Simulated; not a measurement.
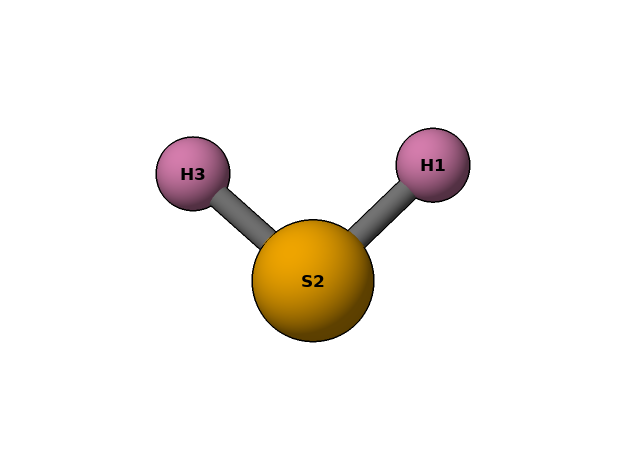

The questions are on Mulliken charges. The geometry was computed by an optimisation with PBE0-D4/def2-TZVP. Properties computed with RKS PBE0-D4/def2-TZVP.

List the Mulliken charges.

```json
{"atom": "H1", "value (e)": "0.17"}
{"atom": "S2", "value (e)": "−0.35"}
{"atom": "H3", "value (e)": "0.17"}
```

Mulliken values depend strongly on the basis set and can even reverse the polarity of a bond.

Cost: the PBE0-D4/def2-TZVP vibrational analysis behind this (3 atoms in its input) took 1.4 s (wall time) on 4 threads (processor not recorded). The program was a development build.
